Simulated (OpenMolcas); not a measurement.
# [BCl2]+ (SMILES Cl[B+]Cl): a chain of runs

We compute a single-point energy (UHF/STO-3G), then a single-point energy (CASSCF(2,2)/STO-3G), then a single-point energy (CASPT2(2,2)/STO-3G), then a single-point energy (SC-NEVPT2(2,2)/STO-3G), then a single-point energy (MRCI(2,2)/STO-3G) of [BCl2]+. 

The results are computed with OpenMolcas 26.06.

3 further runs of the same task are left out: 1 for a known fault of the program, 2 set aside as unsound or not needed.

### Step 1. The system as given

[BCl2]+: 3 atoms, total charge +1, spin state singlet. As SMILES, `Cl[B+]Cl`. The B2–Cl3 distance was set to 3.143 Å, away from the relaxed value. At this shape a bond of the SMILES string is far longer than usual.

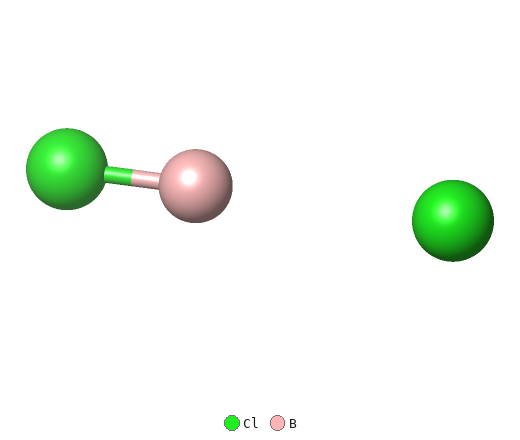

The structure, seen from a chosen angle (chlorine green, boron pink).

### Step 2. The energy at UHF/STO-3G (run 1)

geom.xyz

```xyz
3

Cl    -2.475286     1.535684    -1.181493
B     -1.236166     0.770564    -0.589643
Cl     1.237640    -0.767840     0.590740
```

step1.inp

```
* BCl2 Hartree-Fock

&GATEWAY
 BasLib=$CurrDir
 Coord=geom.xyz
 Basis=STO-3G
 Group=NoSym

&SEWARD

&SCF
 UHF
 Charge=1
 Scramble=0.25
 PrOrbitals=1 1
```

The basis set STO-3G is read from a file made from the Basis Set Exchange's data (not shown).

Run with:

```console
$ export MOLCAS_MEM=1860
$ pymolcas step1.inp > step1.log
```

Log:

```text
--- Start Module: gateway ---
[...]
--- Stop Module: gateway /rc=_RC_ALL_IS_WELL_ ---
--- Start Module: seward ---
[...]
      Basis functions           23
--- Stop Module: seward /rc=_RC_ALL_IS_WELL_ ---
--- Start Module: scf ---
[...]
       Convergence after  36 Iterations
[...]
::    Total SCF energy                               -933.1201087467
[...]
      Total spin, S                                     0.6247177303
[...]
      Total electronic charge=   38.000000
      Total            charge=    1.000000
[...]
      Dipole Moment (debye):
      Origin of the operator (angstrom)=   -0.7028    0.4365   -0.3354
                   X= -3.3023E+00               Y=  2.0600E+00               Z= -1.5751E+00           Total=  4.1988E+00
      Center of Charge (angstrom)
[...]
--- Stop Module: scf /rc=_RC_ALL_IS_WELL_ ---
[...]
```

Run time: 2.3 s. Hardware: 1 thread of Arm Neoverse V1, shared host; peak memory 0.37 GiB.

### Step 3. The energy at CASSCF(2,2)/STO-3G (run 2)

geom.xyz is that of step 2.

step2.input

```
&gateway
 baslib=$CurrDir
 coord=geom.xyz
 basis=STO-3G
 group=NoSym

&seward

&rasscf
 fileorb=$CurrDir/step1.UnaOrb
 spin=1
 nactel=2 0 0
 inactive=18
 ras2=2
 orblisting=Nothing
```

The basis set STO-3G is read from a file made from the Basis Set Exchange's data (not shown).

Run with:

```console
$ export MOLCAS_MEM=1860
$ pymolcas step2.input > step2.log
```

Log:

```text
--- Start Module: gateway ---
[...]
--- Stop Module: gateway /rc=_RC_ALL_IS_WELL_ ---
--- Start Module: seward ---
[...]
      Basis functions           23
--- Stop Module: seward /rc=_RC_ALL_IS_WELL_ ---
--- Start Module: rasscf ---
[...]
      Number of active orbitals                  2
[...]
      Spin quantum number                      0.0
[...]
      Active orbitals                            2
[...]
      Number of CSFs                             3
[...]
      Number of root(s) required                 1
[...]
      Convergence after  9 iterations
[...]
      printout of CI-coefficients larger than  0.05 for root  1
      energy=    -933.117203
      conf/sym  11     Coeff  Weight
             1  20  -0.70721 0.50015
             3  02   0.70700 0.49985
      Natural orbitals and occupation numbers for root  1
      sym 1:   1.000293   0.999707
      ************************************************************************************************************************
      *                                                    Final results                                                     *
[...]
::    RASSCF root number  1 Total energy:   -933.11720254
[...]
      Total electronic charge=   38.000000
      Total            charge=    1.000000
[...]
      Dipole Moment (debye):
      Origin of the operator (angstrom)=   -0.7028    0.4365   -0.3354
                   X= -3.3335E+00               Y=  2.0795E+00               Z= -1.5900E+00           Total=  4.2384E+00
      Center of Charge (angstrom)
[...]
--- Stop Module: rasscf /rc=_RC_ALL_IS_WELL_ ---
[...]
```

Run time: 1.7 s. Hardware: 1 thread of Arm Neoverse V1, shared host; peak memory 0.37 GiB.

### Step 4. A single-point energy at CASPT2(2,2)/STO-3G (run 3)

geom.xyz is that of step 3.

step3.input

```
* BCl2 CASPT2
&GATEWAY
BasLib=$CurrDir
Coord=geom.xyz
Basis=STO-3G
Group=NoSym
&SEWARD
&RASSCF
FileOrb=$CurrDir/step2.RasOrb
Spin=1
Nactel=2 0 0
Inactive=18
Ras2=2
OrbListing=Nothing
&CASPT2
Imaginary=0.1
Frozen=11
```

The basis set STO-3G is read from a file made from the Basis Set Exchange's data (not shown).

Run with:

```console
$ export MOLCAS_MEM=1860
$ pymolcas step3.input > step3.log
```

Log:

```text
--- Start Module: gateway ---
[...]
--- Stop Module: gateway /rc=_RC_ALL_IS_WELL_ ---
[...]
      Basis functions           23
[...]
--- Start Module: rasscf ---
[...]
      Number of active orbitals                  2
[...]
      Spin quantum number                      0.0
[...]
      Active orbitals                            2
[...]
      Number of CSFs                             3
[...]
      Number of root(s) required                 1
[...]
      Convergence after  4 iterations
[...]
      printout of CI-coefficients larger than  0.05 for root  1
      energy=    -933.117203
      conf/sym  11     Coeff  Weight
             1  20  -0.70722 0.50015
             3  02   0.70700 0.49985
      Natural orbitals and occupation numbers for root  1
      sym 1:   1.000307   0.999693
      ************************************************************************************************************************
      *                                                    Final results                                                     *
[...]
::    RASSCF root number  1 Total energy:   -933.11720255
[...]
      Total electronic charge=   38.000000
      Total            charge=    1.000000
[...]
      Dipole Moment (debye):
      Origin of the operator (angstrom)=   -0.7028    0.4365   -0.3354
                   X= -3.3335E+00               Y=  2.0795E+00               Z= -1.5900E+00           Total=  4.2384E+00
      Center of Charge (angstrom)
[...]
--- Stop Module: rasscf /rc=_RC_ALL_IS_WELL_ ---
--- Start Module: caspt2 ---
[...]
 ###    WARNING: User changed nr of frozen orbitals.                         ###
 ###############################################################################
[...]
      E2 (Variational):          -0.0444085710
      Total energy:            -933.1616111160
[...]
      Reference weight:           0.97283
[...]
::    CASPT2 Root  1     Total energy:   -933.16161112
[...]
--- Stop Module: caspt2 /rc=_RC_ALL_IS_WELL_ ---
[...]
```

Run time: 1.7 s. Hardware: 1 thread of Arm Neoverse V1, shared host; peak memory 0.37 GiB.

### Step 5. A single-point energy at SC-NEVPT2(2,2)/STO-3G (run 4)

geom.xyz is that of step 4.

step4.input

```
&gateway
  baslib = $CurrDir
  coord = geom.xyz
  basis = STO-3G
  group = NoSym

&seward

&rasscf
  fileorb = $CurrDir/step2.RasOrb
  spin = 1
  nactel = 2 0 0
  inactive = 18
  ras2 = 2
  orblisting = Nothing

&caspt2
  sc-nevpt2
  frozen = 11
```

The basis set STO-3G is read from a file made from the Basis Set Exchange's data (not shown).

Run with:

```console
$ export MOLCAS_MEM=1860
$ pymolcas step4.input > step4.log
```

Log:

```text
--- Start Module: gateway ---
[...]
--- Stop Module: gateway /rc=_RC_ALL_IS_WELL_ ---
[...]
      Basis functions           23
[...]
--- Start Module: rasscf ---
[...]
      Number of active orbitals                  2
[...]
      Spin quantum number                      0.0
[...]
      Active orbitals                            2
[...]
      Number of CSFs                             3
[...]
      Number of root(s) required                 1
[...]
      Convergence after  4 iterations
[...]
      printout of CI-coefficients larger than  0.05 for root  1
      energy=    -933.117203
      conf/sym  11     Coeff  Weight
             1  20  -0.70722 0.50015
             3  02   0.70700 0.49985
      Natural orbitals and occupation numbers for root  1
      sym 1:   1.000307   0.999693
      ************************************************************************************************************************
      *                                                    Final results                                                     *
[...]
::    RASSCF root number  1 Total energy:   -933.11720255
[...]
      Total electronic charge=   38.000000
      Total            charge=    1.000000
[...]
      Dipole Moment (debye):
      Origin of the operator (angstrom)=   -0.7028    0.4365   -0.3354
                   X= -3.3335E+00               Y=  2.0795E+00               Z= -1.5900E+00           Total=  4.2384E+00
      Center of Charge (angstrom)
[...]
--- Stop Module: rasscf /rc=_RC_ALL_IS_WELL_ ---
--- Start Module: caspt2 ---
[...]
 ###    WARNING: User changed nr of frozen orbitals.                         ###
 ###############################################################################
[...]
      E2 (Variational):          -0.0437940370
[...]
      E2 (Variational):          -0.0437940015
      Total energy:            -933.1609965465
[...]
      Reference weight:           0.97285
[...]
::    SC-NEVPT2 Root  1     Total energy:   -933.16099655
[...]
--- Stop Module: caspt2 /rc=_RC_ALL_IS_WELL_ ---
[...]
```

It took 1.7 s on 1 thread of Arm Neoverse V1, shared host; peak memory 0.37 GiB.

### Step 6. The energy at MRCI(2,2)/STO-3G (run 5)

geom.xyz is that of step 5.

step5.inp

```
&GATEWAY
  BasLib
  $CurrDir
  Coord
  geom.xyz
  Basis
  STO-3G
  Group
  NoSym

&SEWARD

&RASSCF
  FileOrb
  $CurrDir/step2.RasOrb
  Spin
  1
  Nactel
  2 0 0
  Inactive
  18
  Ras2
  2
  OrbListing
  Nothing

&MOTRA
  LumOrb
  Frozen
  11

&GUGA
  Electrons
  16
  Spin
  1
  Inactive
  7
  Active
  2
  CIAll
  1

&MRCI
  SDCI
```

The basis set STO-3G is read from a file made from the Basis Set Exchange's data (not shown).

Run with:

```console
$ export MOLCAS_MEM=1860
$ pymolcas step5.inp > step5.log
```

Log:

```text
--- Start Module: gateway ---
[...]
--- Stop Module: gateway /rc=_RC_ALL_IS_WELL_ ---
[...]
      Basis functions           23
[...]
      Number of active orbitals                  2
[...]
      Spin quantum number                      0.0
[...]
      Active orbitals                            2
[...]
      Number of CSFs                             3
[...]
      Number of root(s) required                 1
[...]
      Convergence after  4 iterations
[...]
      printout of CI-coefficients larger than  0.05 for root  1
      energy=    -933.117203
      conf/sym  11     Coeff  Weight
             1  20  -0.70722 0.50015
             3  02   0.70700 0.49985
      Natural orbitals and occupation numbers for root  1
      sym 1:   1.000307   0.999693
      ************************************************************************************************************************
      *                                                    Final results                                                     *
[...]
::    RASSCF root number  1 Total energy:   -933.11720255
[...]
      Dipole Moment (debye):
      Origin of the operator (angstrom)=   -0.7028    0.4365   -0.3354
                   X= -3.3335E+00               Y=  2.0795E+00               Z= -1.5900E+00           Total=  4.2384E+00
      Center of Charge (angstrom)
[...]
      *** WARNING: Default frozen orbitals is overwritten by user input.
      *** Default values:  11
[...]
--- Start Module: guga ---
[...]
--- Stop Module: guga /rc=_RC_ALL_IS_WELL_ ---
--- Start Module: mrci ---
[...]
       (But an ACPF correction will be computed)
       USE THE DEFAULT ACPF G-VALUE GFAC=  0.12500000000000000
[...]
                      CI ENERGY:  -933.17153832
[...]
                ACPF CORRECTION:    -0.00288954
[...]
      Total electronic charge=   38.000000
      Total            charge=    1.000000
[...]
     ACPF CORRECTION:     -0.00288954
[...]
  CI State   1     Total energy:   -933.17153832     QDav:     -0.00332761     QACPF:     -0.00288954
[...]
--- Stop Module: mrci /rc=_RC_ALL_IS_WELL_ ---
[...]
```

Wall time 1.9 s (1 thread of Arm Neoverse V1, shared host); peak memory 0.37 GiB.

### Step 7. What came out

| quantity | value |
| --- | --- |
| run 1, UHF/STO-3G: total energy | -933.12011 Eh |
| run 1, UHF/STO-3G: HOMO energy | -15.64 eV |
| run 1, UHF/STO-3G: LUMO energy | -5.50 eV |
| run 1, UHF/STO-3G: HOMO–LUMO gap | 10.13 eV |
| run 1, UHF/STO-3G: ⟨S²⟩ | 1.015 |
| run 2, CASSCF(2,2)/STO-3G: total energy | -933.11720 Eh |
| run 3, CASPT2(2,2)/STO-3G: total energy | -933.16161 Eh |
| run 4, SC-NEVPT2(2,2)/STO-3G: total energy | -933.16100 Eh |
| run 5, MRCI(2,2)/STO-3G: total energy | -933.17154 Eh |

In words: ⟨S²⟩ (run 1, UHF/STO-3G) is 1.01 where a pure singlet has 0.00: the reference is spin-contaminated. Mulliken charges (run 1, UHF/STO-3G) run from +0.03 on Cl3 to +0.77 on B2; they depend strongly on the basis.
